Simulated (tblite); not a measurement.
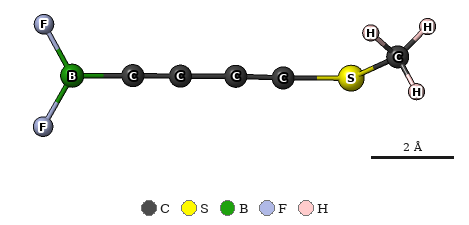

**Figure 1.** The starting structure (ball-and-stick view, seen at a tilt).

## Geometry relaxation, with input and output: C5H3BF2S (part 1 of 4)

- system: C5H3BF2S
- method: GFN2-xTB geometry optimisation, gas phase (tblite 0.8.0)

It belongs to a series of runs on one base structure; here: H replaced by SCH3.

Input file:
```
{"job": {"kind": "relax", "xc": "GFN2-xTB", "basis": "xTB"}, "charge": 0, "multiplicity": 1}
C      3.714100    -0.042200     0.005800
S      2.510400    -0.616400    -1.261400
C      0.863100    -0.407800    -0.680600
C     -0.281800    -0.229100    -0.310600
C     -1.622300    -0.062400     0.144100
C     -2.774500     0.086500     0.487800
B     -4.245200     0.256900     0.928300
F     -5.061600    -0.947800     0.822700
F     -4.828400     1.566400     0.834800
H      3.118800     0.674100     0.638900
H      4.495300     0.586000    -0.486400
H      4.113300    -0.864800     0.615300
```

The first line tells a small driver script what to run in tblite; the rest is the geometry in Å.

Launched with:
```bash
OMP_NUM_THREADS=1 python <driver script> task.json out
```

Output:
```
step      E/eV     max force
  0    -710.25379    3.574
  1    -710.62294    3.921
  2    -711.03657    2.948
  3    -711.19173    1.609
  4    -711.29466    1.439
  5    -711.31038    1.462
  6    -711.33535    0.588
  7    -711.35106    0.558
  8    -711.37755    0.458
  9    -711.38669    0.295
 10    -711.39291    0.212
 11    -711.39629    0.180
 12    -711.39952    0.187
 13    -711.40199    0.114
 14    -711.40365    0.102
 15    -711.40485    0.124
 16    -711.40634    0.193
 17    -711.40813    0.198
 18    -711.40969    0.123
 19    -711.41074    0.089
 20    -711.41161    0.078
 21    -711.41261    0.106
 22    -711.41370    0.102
 23    -711.41465    0.073
 24    -711.41547    0.085
 25    -711.41652    0.107
 26    -711.41840    0.168
 27    -711.42172    0.196
 28    -711.42609    0.169
 29    -711.42945    0.153
 30    -711.43190    0.126
 31    -711.43419    0.166
 32    -711.43602    0.148
 33    -711.43723    0.117
 34    -711.43798    0.066
 35    -711.43866    0.069
 36    -711.43982    0.099
 37    -711.44113    0.105
 38    -711.44303    0.098
 39    -711.44532    0.123
 40    -711.44777    0.146
 41    -711.44927    0.159
 42    -711.44961    0.324
 43    -711.45264    0.226
 44    -711.45447    0.087
 45    -711.45702    0.092
 46    -711.45944    0.104
 47    -711.46050    0.101
 48    -711.46237    0.097
 49    -711.46463    0.117
 50    -711.46772    0.130
 51    -711.46935    0.167
 52    -711.47009    0.154
 53    -711.47130    0.099
 54    -711.47232    0.101
 55    -711.47463    0.188
 56    -711.47725    0.196
 57    -711.48014    0.169
 58    -711.48205    0.133
 59    -711.48236    0.279
 60    -711.48484    0.077
 61    -711.48586    0.054
 62    -711.48734    0.054
 63    -711.48760    0.043
 64    -711.48804    0.069
 65    -711.48837    0.067
 66    -711.48868    0.045
 67    -711.48885    0.033
 68    -711.48903    0.053
 69    -711.48931    0.068
 70    -711.48987    0.097
 71    -711.49071    0.105
 72    -711.49175    0.087
 73    -711.49249    0.093
 74    -711.49280    0.158
 75    -711.49352    0.078
 76    -711.49409    0.066
 77    -711.49526    0.095
 78    -711.49622    0.089
 79    -711.49703    0.053
 80    -711.49730    0.072
 81    -711.49754    0.073
 82    -711.49777    0.043
 83    -711.49809    0.039
 84    -711.49843    0.038
 85    -711.49858    0.035
 86    -711.49869    0.030
 87    -711.49879    0.033
 88    -711.49887    0.025
 89    -711.49897    0.027
 90    -711.49911    0.025
 91    -711.49930    0.038
 92    -711.49952    0.050
 93    -711.49982    0.059
 94    -711.50031    0.068
 95    -711.50105    0.066
 96    -711.50178    0.069
 97    -711.50211    0.028
 98    -711.50230    0.034
 99    -711.50239    0.019
100    -711.50244    0.024
101    -711.50249    0.025
102    -711.50255    0.028
103    -711.50265    0.035
104    -711.50279    0.039
105    -711.50297    0.037
106    -711.50314    0.023
107    -711.50328    0.027
108    -711.50342    0.036
109    -711.50358    0.046
110    -711.50374    0.068
111    -711.50393    0.079
112    -711.50414    0.057
113    -711.50432    0.034
114    -711.50447    0.025
115    -711.50454    0.023
116    -711.50457    0.025
117    -711.50462    0.021
118    -711.50468    0.014
119    -711.50471    0.009
```

Trajectory as extended XYZ (Å, eV, eV/Å), 66 of the 120 frames kept, from step=0 to step=119:
```
12
Properties=species:S:1:pos:R:3:forces:R:3 step=0 energy=-710.25379
C     3.7141   -0.0422    0.0058   -0.8570   1.4950   0.7050
S     2.5104   -0.6164   -1.2614   -1.2010  -0.1650   0.0300
C     0.8631   -0.4078   -0.6806    1.4140   0.1110   0.0640
C    -0.2818   -0.2291   -0.3106   -2.0860   0.2300   0.7400
C    -1.6223   -0.0624    0.1441    2.8880  -0.3900  -1.0350
C    -2.7745    0.0865    0.4878   -1.2620   0.2270   0.8650
B    -4.2452    0.2569    0.9283   -1.2660  -0.1130  -2.0810
F    -5.0616   -0.9478    0.8227    1.5040   3.1780   0.6390
F    -4.8284    1.5664    0.8348    0.9370  -3.2660   0.6320
H     3.1188    0.6741    0.6389    0.6650  -0.7600  -0.2840
H     4.4953    0.5860   -0.4864   -0.5670  -0.9110   0.2040
H     4.1133   -0.8648    0.6153   -0.1700   0.3630  -0.4790
12
Properties=species:S:1:pos:R:3:forces:R:3 step=2 energy=-711.03657
C     3.6847    0.0037    0.0276    0.1030  -1.2260  -0.7320
S     2.4658   -0.6224   -1.2588   -0.3670   0.0410   0.2730
C     0.8728   -0.3964   -0.6633   -0.5790   0.3190   0.5670
C    -0.2974   -0.2294   -0.3029    0.7430  -0.1250  -0.1310
C    -1.5911   -0.0672    0.1296   -0.7930   0.0980   0.1920
C    -2.7614    0.0873    0.5017    0.8420  -0.0930  -0.1880
B    -4.2838    0.2505    0.8489    2.7150  -0.2660  -1.1170
F    -5.0092   -0.8290    0.8469   -0.8180  -0.1740   0.3010
F    -4.7975    1.4462    0.8591   -0.6680   0.2620   0.3280
H     3.1388    0.6519    0.6345   -0.6990   0.9160   1.0940
H     4.4743    0.5524   -0.4799   -0.1320  -0.2080  -0.1750
H     4.1050   -0.8483    0.5952   -0.3480   0.4580  -0.4110
12
Properties=species:S:1:pos:R:3:forces:R:3 step=4 energy=-711.29466
C     3.6631   -0.0125    0.0139   -0.6300   0.4320   0.0280
S     2.4366   -0.6233   -1.2473   -0.0550  -0.0470   0.0520
C     0.8714   -0.3815   -0.6386   -0.0820   0.1970   0.3690
C    -0.2962   -0.2312   -0.2974    0.1120  -0.0080   0.1000
C    -1.5891   -0.0679    0.1249    1.3530  -0.1730  -0.4580
C    -2.7321    0.0850    0.5003   -0.3900   0.0580   0.0380
B    -4.2028    0.2402    0.7813   -0.1160   0.0790  -0.0870
F    -5.0193   -0.7926    0.8664    0.0080  -0.0590   0.0430
F    -4.8088    1.4110    0.8797    0.1170  -0.0360   0.0720
H     3.1264    0.6708    0.6676    0.0710  -0.0630   0.0690
H     4.4620    0.5329   -0.4871   -0.2450  -0.1500  -0.2150
H     4.0900   -0.8314    0.5751   -0.1420  -0.2300  -0.0120
12
Properties=species:S:1:pos:R:3:forces:R:3 step=5 energy=-711.31038
C     3.6469   -0.0082    0.0116   -0.3510   0.2660   0.1060
S     2.4275   -0.6246   -1.2437   -0.1100  -0.0250   0.0670
C     0.8666   -0.3739   -0.6251    1.4560  -0.0260  -0.1340
C    -0.2896   -0.2325   -0.2958   -0.8980   0.1230   0.3830
C    -1.5709   -0.0704    0.1175   -0.4660   0.0730   0.1540
C    -2.7268    0.0849    0.4997    1.1700  -0.1530  -0.5040
B    -4.1871    0.2387    0.7616   -0.5990   0.0670   0.1740
F    -5.0199   -0.7812    0.8724    0.1060  -0.1910  -0.0340
F    -4.8087    1.3984    0.8865    0.1920   0.1500   0.0080
H     3.1251    0.6738    0.6766    0.0300  -0.0370   0.0320
H     4.4544    0.5248   -0.4921   -0.3050  -0.1010  -0.1990
H     4.0837   -0.8306    0.5695   -0.2270  -0.1450  -0.0520
12
Properties=species:S:1:pos:R:3:forces:R:3 step=7 energy=-711.35106
C     3.6294   -0.0008    0.0133    0.0100  -0.0900   0.0410
S     2.4225   -0.6265   -1.2407    0.1240  -0.0500  -0.0430
C     0.8857   -0.3671   -0.6139   -0.0830   0.1270   0.2580
C    -0.2863   -0.2326   -0.2906    0.5530  -0.0510  -0.0510
C    -1.5618   -0.0712    0.1140    0.0640   0.0090  -0.0040
C    -2.7107    0.0828    0.4889   -0.2940   0.0190  -0.1150
B    -4.1910    0.2390    0.7579    0.0200  -0.0440   0.0850
F    -5.0179   -0.7851    0.8737    0.1220  -0.1170  -0.0470
F    -4.8029    1.4009    0.8899    0.1600   0.1270   0.0030
H     3.1236    0.6762    0.6841   -0.0930   0.0970   0.1140
H     4.4393    0.5178   -0.5021   -0.2950  -0.0460  -0.1410
H     4.0712   -0.8341    0.5642   -0.2890   0.0190  -0.1010
12
Properties=species:S:1:pos:R:3:forces:R:3 step=9 energy=-711.38669
C     3.6003    0.0047    0.0180    0.0830  -0.0870  -0.0430
S     2.4236   -0.6332   -1.2394    0.1210  -0.0300  -0.0800
C     0.9180   -0.3485   -0.5802   -0.2040   0.0300   0.1080
C    -0.2589   -0.2341   -0.2802   -0.0270   0.0260   0.0920
C    -1.5441   -0.0713    0.1090    0.0310   0.0330   0.0440
C    -2.7024    0.0803    0.4621   -0.2810   0.0060  -0.0890
B    -4.1883    0.2364    0.7545    0.2880  -0.0240  -0.0160
F    -5.0062   -0.7964    0.8732    0.1260   0.0670  -0.0370
F    -4.7825    1.4098    0.8964    0.1430  -0.1000   0.0060
H     3.1146    0.6863    0.7034   -0.0960   0.0250  -0.0360
H     4.3957    0.5043   -0.5277   -0.0690   0.0940  -0.0240
H     4.0315   -0.8389    0.5497   -0.1140  -0.0400   0.0760
12
Properties=species:S:1:pos:R:3:forces:R:3 step=11 energy=-711.39629
C     3.5927    0.0039    0.0182   -0.0180   0.0090  -0.0130
S     2.4261   -0.6366   -1.2419   -0.1470   0.0250   0.0330
C     0.9230   -0.3414   -0.5647    0.0500  -0.0550  -0.0670
C    -0.2543   -0.2328   -0.2705   -0.1430   0.0390   0.1030
C    -1.5410   -0.0688    0.1113    0.0040   0.0350   0.0510
C    -2.7056    0.0786    0.4459    0.1130  -0.0270  -0.1160
B    -4.1748    0.2342    0.7510   -0.0010  -0.0020   0.0010
F    -4.9946   -0.7952    0.8715    0.0670  -0.0130  -0.0220
F    -4.7672    1.4061    0.8997    0.0960  -0.0030   0.0250
H     3.1069    0.6896    0.7063   -0.0520  -0.0590  -0.1360
H     4.3779    0.5048   -0.5375    0.0430   0.0950   0.0330
H     4.0122   -0.8431    0.5494   -0.0120  -0.0430   0.1080
12
Properties=species:S:1:pos:R:3:forces:R:3 step=13 energy=-711.40199
C     3.5913    0.0015    0.0167   -0.0450  -0.0030  -0.0170
S     2.4201   -0.6369   -1.2425   -0.0990   0.0090   0.0230
C     0.9202   -0.3417   -0.5605    0.0410  -0.0460  -0.0550
C    -0.2553   -0.2299   -0.2598    0.0730   0.0110   0.0230
C    -1.5385   -0.0648    0.1167    0.0300   0.0190   0.0230
C    -2.7073    0.0766    0.4303    0.1080  -0.0090  -0.0350
B    -4.1657    0.2327    0.7508   -0.0920  -0.0020  -0.0380
F    -4.9832   -0.7966    0.8681   -0.0170  -0.0660   0.0060
F    -4.7515    1.4050    0.9028    0.0240   0.0730   0.0570
H     3.0977    0.6874    0.6970   -0.0600  -0.0300  -0.0800
H     4.3722    0.5133   -0.5388    0.0300  -0.0120   0.0800
H     4.0012   -0.8474    0.5578    0.0080   0.0560   0.0140
12
Properties=species:S:1:pos:R:3:forces:R:3 step=15 energy=-711.40485
C     3.5877   -0.0003    0.0144   -0.0340  -0.0050  -0.0160
S     2.4134   -0.6372   -1.2427    0.0920  -0.0430  -0.0710
C     0.9203   -0.3442   -0.5603    0.0010  -0.0160  -0.0010
C    -0.2518   -0.2274   -0.2520    0.0730   0.0060   0.0080
C    -1.5335   -0.0615    0.1205    0.0210   0.0110   0.0110
C    -2.7054    0.0753    0.4202   -0.0500   0.0130   0.0290
B    -4.1642    0.2317    0.7481   -0.0080  -0.0010  -0.0550
F    -4.9779   -0.8010    0.8666   -0.0300  -0.0040   0.0070
F    -4.7412    1.4082    0.9080   -0.0010   0.0070   0.0560
H     3.0883    0.6851    0.6876   -0.0820   0.0180  -0.0130
H     4.3703    0.5170   -0.5349    0.0120  -0.0560   0.0670
H     3.9950   -0.8464    0.5632    0.0060   0.0690  -0.0230
12
Properties=species:S:1:pos:R:3:forces:R:3 step=16 energy=-711.40634
C     3.5841   -0.0010    0.0128   -0.0250   0.0080  -0.0050
S     2.4118   -0.6386   -1.2447    0.1520  -0.0610  -0.1030
C     0.9217   -0.3461   -0.5606    0.0060  -0.0090   0.0070
C    -0.2482   -0.2259   -0.2475    0.0180   0.0100   0.0160
C    -1.5303   -0.0594    0.1229    0.0040   0.0090   0.0090
C    -2.7042    0.0749    0.4156   -0.0850   0.0170   0.0360
B    -4.1644    0.2312    0.7444    0.0350   0.0010  -0.0340
F    -4.9761   -0.8032    0.8662   -0.0250   0.0400  -0.0030
F    -4.7359    1.4100    0.9129   -0.0080  -0.0400   0.0450
H     3.0809    0.6843    0.6823   -0.0870   0.0340   0.0070
H     4.3697    0.5168   -0.5307    0.0130  -0.0460   0.0380
H     3.9921   -0.8436    0.5652    0.0010   0.0380  -0.0140
12
Properties=species:S:1:pos:R:3:forces:R:3 step=18 energy=-711.40969
C     3.5737   -0.0015    0.0090    0.0050   0.0350   0.0280
S     2.4147   -0.6455   -1.2547    0.0990  -0.0470  -0.0560
C     0.9264   -0.3519   -0.5619    0.0260  -0.0190  -0.0270
C    -0.2387   -0.2216   -0.2355   -0.0360   0.0070   0.0070
C    -1.5236   -0.0536    0.1296   -0.0040   0.0010  -0.0020
C    -2.7029    0.0745    0.4058   -0.0160   0.0060   0.0100
B    -4.1634    0.2300    0.7338    0.0650   0.0050   0.0560
F    -4.9734   -0.8054    0.8650   -0.0230   0.0840  -0.0350
F    -4.7237    1.4112    0.9274   -0.0310  -0.0790   0.0130
H     3.0575    0.6839    0.6690   -0.0660   0.0330   0.0090
H     4.3696    0.5142   -0.5183    0.0100   0.0090  -0.0310
H     3.9850   -0.8350    0.5697   -0.0280  -0.0360   0.0280
12
Properties=species:S:1:pos:R:3:forces:R:3 step=20 energy=-711.41161
C     3.5688    0.0001    0.0089    0.0130   0.0150   0.0250
S     2.4212   -0.6516   -1.2625   -0.0340   0.0010   0.0490
C     0.9295   -0.3565   -0.5650    0.0070  -0.0320  -0.0600
C    -0.2335   -0.2192   -0.2300    0.0330  -0.0090  -0.0340
C    -1.5204   -0.0506    0.1329    0.0350  -0.0070  -0.0160
C    -2.7020    0.0747    0.4016    0.0750  -0.0040  -0.0020
B    -4.1600    0.2296    0.7318    0.0180  -0.0010   0.0760
F    -4.9739   -0.8018    0.8622   -0.0270   0.0280  -0.0410
F    -4.7198    1.4078    0.9361   -0.0360  -0.0070   0.0130
H     3.0414    0.6855    0.6621   -0.0190   0.0040  -0.0200
H     4.3704    0.5132   -0.5131   -0.0130   0.0300  -0.0250
H     3.9796   -0.8318    0.5736   -0.0520  -0.0180   0.0340
12
Properties=species:S:1:pos:R:3:forces:R:3 step=22 energy=-711.41370
C     3.5655    0.0028    0.0109   -0.0130  -0.0190  -0.0070
S     2.4278   -0.6584   -1.2672   -0.0640   0.0170   0.0770
C     0.9330   -0.3639   -0.5733   -0.0290  -0.0230  -0.0480
C    -0.2263   -0.2177   -0.2276    0.0650  -0.0230  -0.0670
C    -1.5140   -0.0483    0.1347    0.0370  -0.0120  -0.0200
C    -2.6972    0.0749    0.3984    0.0660   0.0000   0.0360
B    -4.1540    0.2294    0.7376   -0.0160   0.0030   0.0170
F    -4.9771   -0.7958    0.8552    0.0050  -0.0330  -0.0330
F    -4.7195    1.4038    0.9457    0.0070   0.0470   0.0270
H     3.0233    0.6879    0.6540    0.0370  -0.0120  -0.0290
H     4.3699    0.5149   -0.5103   -0.0440   0.0130   0.0220
H     3.9697   -0.8304    0.5807   -0.0500   0.0410   0.0240
12
Properties=species:S:1:pos:R:3:forces:R:3 step=24 energy=-711.41547
C     3.5606    0.0042    0.0118   -0.0400  -0.0150  -0.0160
S     2.4310   -0.6644   -1.2684    0.0210  -0.0240  -0.0130
C     0.9357   -0.3724   -0.5840   -0.0280  -0.0030  -0.0120
C    -0.2184   -0.2170   -0.2279   -0.0280  -0.0180  -0.0520
C    -1.5054   -0.0466    0.1355   -0.0080  -0.0130  -0.0150
C    -2.6895    0.0751    0.3972   -0.0190   0.0130   0.0820
B    -4.1487    0.2295    0.7431    0.0100   0.0120  -0.0370
F    -4.9786   -0.7927    0.8464    0.0540  -0.0280  -0.0280
F    -4.7168    1.4029    0.9570    0.0580   0.0200   0.0290
H     3.0077    0.6897    0.6440    0.0420   0.0180   0.0060
H     4.3666    0.5175   -0.5056   -0.0410  -0.0050   0.0300
H     3.9571   -0.8265    0.5897   -0.0210   0.0430   0.0270
12
Properties=species:S:1:pos:R:3:forces:R:3 step=26 energy=-711.41840
C     3.5475    0.0050    0.0117   -0.0420   0.0240   0.0190
S     2.4369   -0.6770   -1.2720    0.0810  -0.0770  -0.1260
C     0.9379   -0.3873   -0.6034   -0.0020   0.0140   0.0190
C    -0.2084   -0.2178   -0.2334   -0.1410  -0.0110  -0.0210
C    -1.4934   -0.0446    0.1361   -0.0600  -0.0150  -0.0130
C    -2.6767    0.0765    0.4031   -0.0840   0.0220   0.0900
B    -4.1397    0.2310    0.7470    0.0520   0.0160  -0.0400
F    -4.9747   -0.7905    0.8290    0.0910   0.0130  -0.0340
F    -4.7053    1.4035    0.9795    0.0880  -0.0330   0.0180
H     2.9853    0.6943    0.6272   -0.0160   0.0760   0.0630
H     4.3574    0.5211   -0.4938    0.0070  -0.0190  -0.0130
H     3.9344   -0.8148    0.6078    0.0250  -0.0100   0.0380
12
Properties=species:S:1:pos:R:3:forces:R:3 step=27 energy=-711.42172
C     3.5305    0.0067    0.0123   -0.0290   0.0550   0.0610
S     2.4457   -0.6945   -1.2790    0.0730  -0.0920  -0.1570
C     0.9401   -0.4052   -0.6269   -0.0030   0.0240   0.0360
C    -0.1987   -0.2195   -0.2421   -0.1700  -0.0150  -0.0130
C    -1.4809   -0.0429    0.1360   -0.0810  -0.0190  -0.0160
C    -2.6620    0.0789    0.4136   -0.0950   0.0240   0.0680
B    -4.1276    0.2331    0.7509    0.0630   0.0150  -0.0160
F    -4.9674   -0.7871    0.8064    0.1110   0.0410  -0.0400
F    -4.6891    1.4032    1.0078    0.0980  -0.0620   0.0070
H     2.9580    0.7023    0.6089   -0.0690   0.1060   0.0860
H     4.3458    0.5247   -0.4800    0.0500  -0.0380  -0.0480
H     3.9067   -0.8005    0.6307    0.0530  -0.0390   0.0290
12
Properties=species:S:1:pos:R:3:forces:R:3 step=29 energy=-711.42945
C     3.4828    0.0145    0.0196   -0.0030   0.0780   0.0870
S     2.4687   -0.7447   -1.2999   -0.0250   0.0020   0.0050
C     0.9437   -0.4500   -0.6869    0.0210   0.0120   0.0240
C    -0.1782   -0.2279   -0.2720   -0.1350  -0.0410  -0.0130
C    -1.4514   -0.0412    0.1324   -0.0690  -0.0300  -0.0260
C    -2.6228    0.0865    0.4470   -0.0160   0.0080  -0.0360
B    -4.0901    0.2396    0.7619    0.0430   0.0070   0.0640
F    -4.9402   -0.7732    0.7426    0.0900   0.0360  -0.0470
F    -4.6410    1.3978    1.0836    0.0640  -0.0300   0.0040
H     2.8853    0.7304    0.5675   -0.1330   0.0690   0.0310
H     4.3129    0.5308   -0.4491    0.0940  -0.0960  -0.0510
H     3.8316   -0.7633    0.6920    0.0680  -0.0170  -0.0410
12
Properties=species:S:1:pos:R:3:forces:R:3 step=31 energy=-711.43419
C     3.4659    0.0223    0.0280    0.0040   0.0380  -0.0040
S     2.4733   -0.7605   -1.3029   -0.0580   0.0820   0.1320
C     0.9423   -0.4614   -0.7031   -0.0020  -0.0020   0.0130
C    -0.1804   -0.2367   -0.2898    0.0160  -0.0600  -0.0420
C    -1.4471   -0.0453    0.1259   -0.0060  -0.0330  -0.0350
C    -2.6107    0.0902    0.4614    0.0550  -0.0040  -0.0690
B    -4.0724    0.2428    0.7698   -0.0220  -0.0030   0.0630
F    -4.9223   -0.7663    0.7166    0.0020  -0.0340  -0.0350
F    -4.6200    1.3945    1.1082   -0.0080   0.0750   0.0470
H     2.8596    0.7463    0.5609   -0.0600  -0.0120  -0.0420
H     4.3035    0.5255   -0.4455    0.0430  -0.0800   0.0140
H     3.8094   -0.7520    0.7091    0.0370   0.0320  -0.0420
12
Properties=species:S:1:pos:R:3:forces:R:3 step=33 energy=-711.43723
C     3.4596    0.0298    0.0337    0.0050  -0.0200  -0.0170
S     2.4742   -0.7638   -1.2975   -0.0040   0.0580   0.0830
C     0.9399   -0.4676   -0.7122   -0.0490   0.0110   0.0440
C    -0.1862   -0.2467   -0.3053    0.0920  -0.0580  -0.0440
C    -1.4479   -0.0515    0.1183    0.0110  -0.0350  -0.0370
C    -2.6050    0.0930    0.4695    0.0060   0.0010  -0.0480
B    -4.0650    0.2455    0.7804   -0.0520   0.0100   0.0100
F    -4.9125   -0.7653    0.6997   -0.0050   0.0310   0.0010
F    -4.6109    1.3980    1.1226   -0.0160  -0.0020   0.0560
H     2.8436    0.7560    0.5570    0.0470  -0.0520  -0.0700
H     4.3058    0.5163   -0.4429   -0.0130  -0.0070   0.0340
H     3.8055   -0.7443    0.7153   -0.0220   0.0620  -0.0130
```

Time and hardware: the GFN2-xTB geometry optimisation behind this (12 atoms in its input) took 0.58 s on one thread of Arm Neoverse V2, with a peak memory of 0.18 GiB. The host was shared, so the time is rough.
